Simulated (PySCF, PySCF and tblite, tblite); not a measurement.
# C4H3BrO3: a path driven as a shift of bonds, and NMR exchange

How fast is a shift of bonds in C4H3BrO3 (`O=C/C(=C\Br)C(=O)O`), and when do the exchanging lines merge?

Computed with tblite 0.8.0 (tight binding) and PySCF 2.14.0 (DFT, with response routines of our own); each step states its level. Atoms count from 0 throughout.

### 1 The starting structure

11 atoms, charge 0, multiplicity 1; geometry from: force field or distance geometry start.

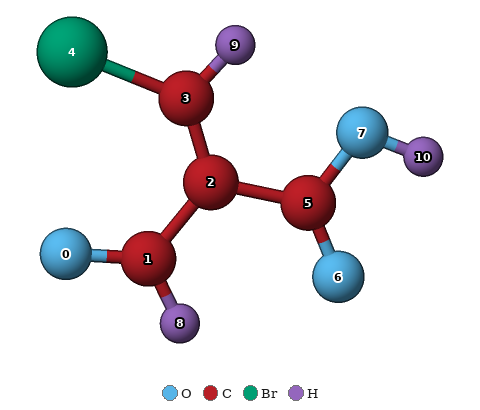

The starting geometry (oxygen blue, carbon red, bromine teal, hydrogen purple), atoms numbered.

### 2 GFN2-xTB relaxation, start minimum

The job: settings as JSON, then the geometry in Å.

```
{"job": {"xc": "GFN2-xTB", "basis": "xTB", "kind": "relax"}, "charge": 0, "multiplicity": 1}
O      2.254700     1.282500     0.523700
C      1.026100     1.235600     0.378000
C      0.278900     0.056200    -0.124600
C      0.835100    -1.088900    -0.519600
Br     2.625200    -1.586300    -0.517000
C     -1.204300     0.205400    -0.215800
O     -1.818500     1.209200     0.102000
O     -1.841500    -0.869100    -0.679300
H      0.413800     2.098200     0.658500
H      0.233400    -1.924000    -0.876400
H     -2.797500    -0.616200    -0.677700
```

Run with:

```bash
OMP_NUM_THREADS=1 python ens_run.py task.json out
```

The driver reads the study from task.json and runs its stages one after another.

Output:

```text
step      E/eV     max force
  0    -716.29130    2.563
  1    -716.30183    3.218
  2    -716.37473    0.424
  3    -716.38248    0.311
  4    -716.40161    0.391
  5    -716.41204    0.419
  6    -716.41612    0.317
  7    -716.41873    0.131
  8    -716.42029    0.097
  9    -716.42108    0.089
 10    -716.42175    0.074
 11    -716.42243    0.103
 12    -716.42301    0.083
 13    -716.42339    0.050
 14    -716.42363    0.043
 15    -716.42386    0.062
 16    -716.42411    0.063
 17    -716.42434    0.037
 18    -716.42448    0.035
 19    -716.42454    0.020
 20    -716.42457    0.015
 21    -716.42459    0.010
 22    -716.42460    0.010
 23    -716.42460    0.008
 24    -716.42461    0.006
 25    -716.42461    0.005
 26    -716.42462    0.006
 27    -716.42462    0.009
 28    -716.42463    0.009
 29    -716.42464    0.008
 30    -716.42464    0.004
 31    -716.42464    0.003
 32    -716.42464    0.003
```

Hardware: 1 thread of Arm Neoverse V2, shared host.

The energy fell by 0.133 eV, and the atoms moved 0.05 Å (root mean square).

### 3 Relaxed scan, to the middle

The job: settings as JSON, then the geometry in Å.

```
{"job": {"xc": "GFN2-xTB", "basis": "xTB", "coordinate": [["d", [10, 7], 1], ["d", [10, 6], -1]], "kind": "drive"}, "charge": 0, "multiplicity": 1}
O      2.237267     1.218879     0.495885
C      1.042144     1.201956     0.375675
C      0.267038     0.051862    -0.132285
C      0.824141    -1.110026    -0.516066
Br     2.640336    -1.474117    -0.478271
C     -1.205627     0.237896    -0.203809
O     -1.773043     1.247047     0.120508
O     -1.851056    -0.838393    -0.669980
H      0.406562     2.062557     0.640036
H      0.223776    -1.930115    -0.883181
H     -2.806112    -0.664875    -0.696621
```

Output:

```text
point  coordinate     E/eV
  0     -1.219     -716.40060
  1     -1.086     -716.33060
  2     -0.954     -716.21274
  3     -0.821     -716.04820
  4     -0.684     -715.83693
  5     -0.541     -715.58487
  6     -0.383     -715.30695
  7     -0.202     -715.05787
  8     -0.000     -714.95034
```

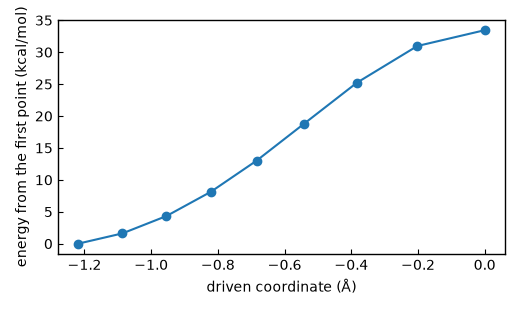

Energy along the scan.

### 4 Relaxed scan, from the middle, back

The job: settings as JSON, then the geometry in Å.

```
{"job": {"xc": "GFN2-xTB", "basis": "xTB", "coordinate": [["d", [10, 7], 1], ["d", [10, 6], -1]], "kind": "drive"}, "charge": 0, "multiplicity": 1}
O      2.161022     1.257494     0.506708
C      0.972838     1.171520     0.359657
C      0.286318    -0.028018    -0.160471
C      0.914544    -1.163770    -0.525788
Br     2.736873    -1.435186    -0.447379
C     -1.167272     0.025840    -0.284310
O     -1.885402     1.023105     0.020392
O     -1.889592    -0.922837    -0.715309
H      0.280721     1.993005     0.607663
H      0.350440    -2.007463    -0.900620
H     -2.723199     0.078966    -0.419671
```

Output:

```text
point  coordinate     E/eV
  0     -0.210     -715.06670
  1     -0.397     -715.33007
  2     -0.559     -715.61639
  3     -0.707     -715.87439
  4     -0.847     -716.08415
  5     -0.987     -716.24615
  6     -1.123     -716.35442
  7     -1.262     -716.41385
```

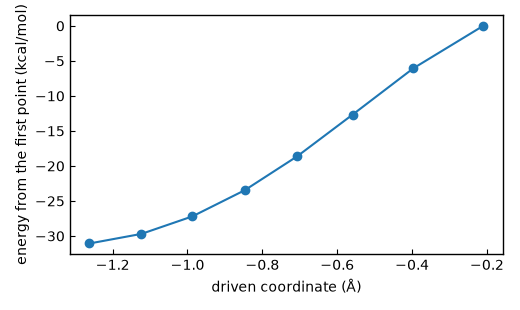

Energy along the scan.

### 5 Relaxed scan, from the middle, on

job is that of step 4.

Output:

```text
point  coordinate     E/eV
  0      0.208     -715.06210
  1      0.395     -715.32295
  2      0.558     -715.60846
  3      0.706     -715.86619
  4      0.848     -716.07763
  5      0.986     -716.23733
  6      1.124     -716.34583
  7      1.262     -716.40509
```

Hardware: 1 thread of Arm Neoverse V2, shared host.

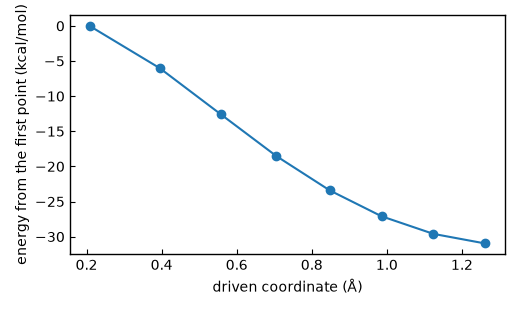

Energy along the scan.

### 6 Nudged elastic band, leg 1

The job: settings as JSON, then the geometry in Å.

```
{"job": {"xc": "GFN2-xTB", "basis": "xTB", "kind": "neb"}, "charge": 0, "multiplicity": 1}
O      2.249946     1.201315     0.497466
C      1.054974     1.192379     0.375110
C      0.273573     0.048310    -0.136594
C      0.823615    -1.117291    -0.519235
Br     2.636862    -1.495025    -0.473824
C     -1.197238     0.245702    -0.214351
O     -1.758289     1.258769     0.108775
O     -1.848804    -0.824917    -0.684956
H      0.424600     2.056682     0.639756
H      0.218608    -1.932751    -0.889053
H     -2.802404    -0.644203    -0.716124
```

Output:

```text
image   E - E0 / eV
  0       0.0000
  1       0.1050
  2       0.6815
  3       1.4744
  4       0.6482
  5       0.1072
  6       0.0086
```

Hardware: 1 thread of Arm Neoverse V2, shared host.

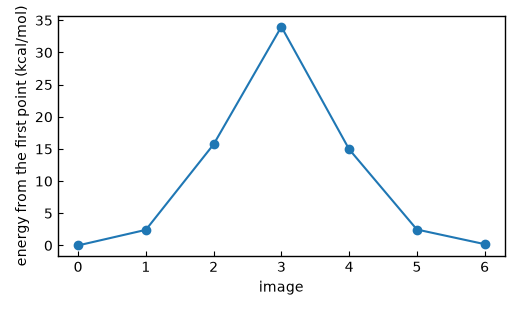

Energy along the band.

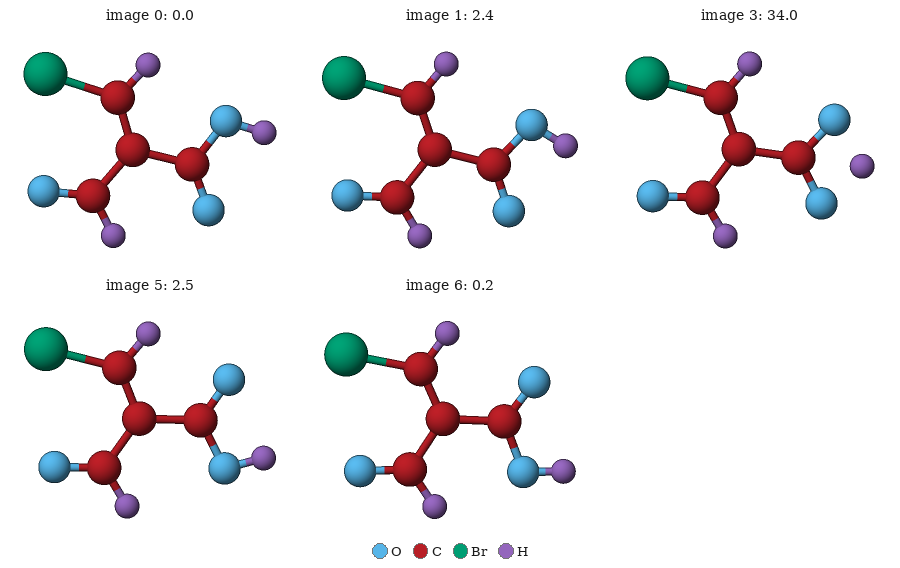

Images along the band, with energies in kcal/mol.

### 7 Saddle search, leg 1

The job: settings as JSON, then the geometry in Å.

```
{"job": {"xc": "GFN2-xTB", "basis": "xTB", "kind": "saddle"}, "charge": 0, "multiplicity": 1}
O      2.163630     1.251103     0.688168
C      0.974612     1.169202     0.541649
C      0.282165    -0.027422     0.021994
C      0.905454    -1.166121    -0.343470
Br     2.727592    -1.441697    -0.264485
C     -1.170967     0.031465    -0.107559
O     -1.890194     1.029530     0.190135
O     -1.891300    -0.918316    -0.540629
H      0.287561     1.995371     0.786923
H      0.337679    -2.007814    -0.718815
H     -2.726231     0.084700    -0.253912
```

Output:

```text
step      E/eV     max force
  0    -714.95027   0.0328
  1    -714.95042   0.0020
lowest wavenumbers (cm-1): -1785.9 54.2 127.4 130.5 145.7 169.2
```

Hardware: 1 thread of Arm Neoverse V2, shared host.

Point group Cs; 1 imaginary mode, 1786i cm⁻¹, carried by H10. Steps downhill from it reached both ends.

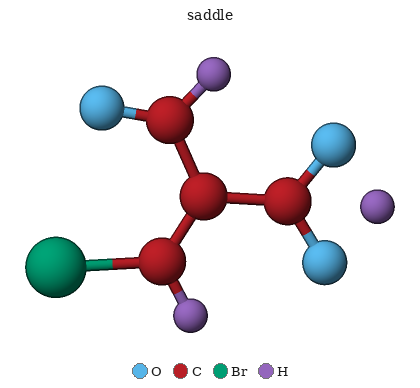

The saddle point.

### 8 DFT refinement, start: PBE0-D3(BJ)/def2-SVP

The job: settings as JSON, then the geometry in Å.

```
{"job": {"xc": "PBE0", "basis": "def2-SVP", "kind": "refine"}, "charge": 0, "multiplicity": 1}
O      2.237267     1.218879     0.495885
C      1.042144     1.201956     0.375675
C      0.267038     0.051862    -0.132285
C      0.824141    -1.110026    -0.516066
Br     2.640336    -1.474117    -0.478271
C     -1.205627     0.237896    -0.203809
O     -1.773043     1.247047     0.120508
O     -1.851056    -0.838393    -0.669980
H      0.406562     2.062557     0.640036
H      0.223776    -1.930115    -0.883181
H     -2.806112    -0.664875    -0.696621
```

Output:

```text
step      E/eV     max force
  0    -80348.19192   0.4633
  1    -80348.23030   0.1164
  2    -80348.23111   0.0292
  3    -80348.23113   0.0073
```

It took 64 s on 1 thread of Arm Neoverse V2, shared host; peak memory 0.6 GiB.

Gain 0.039 eV; displacement 0.04 Å root mean square.

**DFT refinement, saddle of leg 1: PBE0-D3(BJ)/def2-SVP**

The job: settings as JSON, then the geometry in Å.

```
{"job": {"xc": "PBE0", "basis": "def2-SVP", "kind": "refine"}, "charge": 0, "multiplicity": 1}
O      2.159802     1.251778     0.693979
C      0.972090     1.168144     0.540109
C      0.282828    -0.029570     0.018081
C      0.907758    -1.167564    -0.345930
Br     2.729912    -1.441448    -0.261145
C     -1.170283     0.030277    -0.109309
O     -1.884223     1.030913     0.193378
O     -1.896024    -0.916019    -0.540113
H      0.281595     1.993181     0.779623
H      0.342741    -2.010756    -0.721673
H     -2.726195     0.091065    -0.246998
```

Output:

```text
step      E/eV     max force
  0    -80346.72835   1.0954
  1    -80346.79567   0.2615
  2    -80346.79504   0.2055
  3    -80346.79511   0.1095
  4    -80346.79822   0.0251
  5    -80346.79824   0.0096
```

Run time: 97 s. Hardware: 1 thread of Arm Neoverse V2, shared host; peak memory 0.6 GiB.

Relaxing gained 0.070 eV and moved the atoms by 0.05 Å on average (rms).

DFT refinement, end: PBE0-D3(BJ)/def2-SVP:

The job: settings as JSON, then the geometry in Å.

```
{"job": {"xc": "PBE0", "basis": "def2-SVP", "kind": "refine"}, "charge": 0, "multiplicity": 1}
O      2.068729     1.273487     0.504086
C      0.888229     1.125295     0.332218
C      0.275992    -0.108160    -0.194080
C      0.983676    -1.202719    -0.533925
Br     2.817290    -1.372954    -0.410319
C     -1.199169    -0.184598    -0.374093
O     -1.833032     0.937864    -0.026826
O     -1.774628    -1.156400    -0.791140
H      0.160932     1.920050     0.560964
H      0.476350    -2.079319    -0.916106
H     -2.788924     0.836423    -0.163810
```

Output:

```text
step      E/eV     max force
  0    -80348.16473   0.4892
  1    -80348.20593   0.1014
  2    -80348.20714   0.0297
  3    -80348.20719   0.0108
```

Run time: 66 s. Hardware: 1 thread of Arm Neoverse V2, shared host; peak memory 0.6 GiB.

Gain 0.042 eV; displacement 0.05 Å root mean square.

### 9 Shieldings, start: BHandHLYP/pcSseg-1 in dimethylsulfoxide

The job: settings as JSON, then the geometry in Å.

```
{"job": {"kind": "nmr", "xc": "BHandHLYP", "basis": "pcSseg-1", "solvent": "dimethylsulfoxide", "pop": false}, "charge": 0, "multiplicity": 1}
O      2.229551     1.278599     0.511045
C      1.033103     1.231530     0.383415
C      0.284041     0.051925    -0.129922
C      0.832301    -1.119234    -0.516060
Br     2.627164    -1.556956    -0.510098
C     -1.192467     0.219149    -0.206965
O     -1.768593     1.223916     0.125626
O     -1.833180    -0.855354    -0.683802
H      0.374884     2.090463     0.646751
H      0.195113    -1.928485    -0.878449
H     -2.776494    -0.632882    -0.689650
```

Output:

```text
coarse grid: 51008 points
cycle   1  E = -2953.2485631057  dE =  4.949e-01  |g| = 1.274e+00  |ddm| = 3.361e+00
cycle   2  E = -2953.0167033544  dE =  2.319e-01  |g| = 1.659e+00  |ddm| = 2.406e+00
cycle   3  E = -2953.5080476570  dE = -4.913e-01  |g| = 2.024e-01  |ddm| = 1.691e+00
cycle   4  E = -2953.5139709017  dE = -5.923e-03  |g| = 8.350e-02  |ddm| = 1.790e-01
cycle   5  E = -2953.5151191407  dE = -1.148e-03  |g| = 1.653e-02  |ddm| = 6.901e-02
cycle   6  E = -2953.5151758869  dE = -5.675e-05  |g| = 5.966e-03  |ddm| = 1.865e-02
cycle   7  E = -2953.5151841618  dE = -8.275e-06  |g| = 2.189e-03  |ddm| = 8.685e-03
final grid: 107648 points
cycle   8  E = -2953.5151797354  dE = -2.416e-07  |g| = 2.631e-03  |ddm| = 5.503e-03
cycle   9  E = -2953.5151787106  dE =  1.025e-06  |g| = 3.721e-03  |ddm| = 4.603e-03
cycle  10  E = -2953.5151811389  dE = -2.428e-06  |g| = 1.756e-04  |ddm| = 2.870e-03
cycle  11  E = -2953.5151811517  dE = -1.281e-08  |g| = 1.157e-04  |ddm| = 2.862e-04
cycle  12  E = -2953.5151811573  dE = -5.530e-09  |g| = 2.660e-05  |ddm| = 3.096e-04
cycle  13  E = -2953.5151811574  dE = -1.560e-10  |g| = 5.730e-06  |ddm| = 2.941e-05
converged SCF energy = -2953.5151811574

GIAO shielding tensors (ppm)
atom      isotropic    diamagn.    paramagn.     s11        s22        s33       span
  0 O     -312.135     398.522    -710.657   -938.780   -413.305    415.680   1354.460
  1 C      -13.291     241.560    -254.851   -104.122    -34.182     98.431    202.553
  2 C       51.095     264.023    -212.927    -62.860     69.148    146.997    209.857
  3 C       10.147     246.047    -235.899    -93.881    -21.537    145.860    239.741
  4 Br    1996.701    3120.801   -1124.100   1288.359   2234.458   2467.288   1178.929
  5 C       11.817     245.790    -233.974    -89.837     44.178     81.108    170.945
  6 O      -55.669     403.438    -459.107   -272.481   -198.406    303.879    576.360
  7 O      143.466     393.641    -250.175     -7.209    177.393    260.214    267.423
  8 H       21.493      27.488      -5.995     17.706     22.557     24.216      6.510
  9 H       22.606      28.345      -5.739     16.752     19.745     31.321     14.569
 10 H       24.543      28.705      -4.162     20.027     20.116     33.487     13.459
```

It took 25 s on 1 thread of Arm Neoverse V2, shared host; peak memory 0.88 GiB.

This run: HOMO -9.04 eV, LUMO -1.56 eV; dipole 4.68 D.

(Part 1 of 2 ends here.)
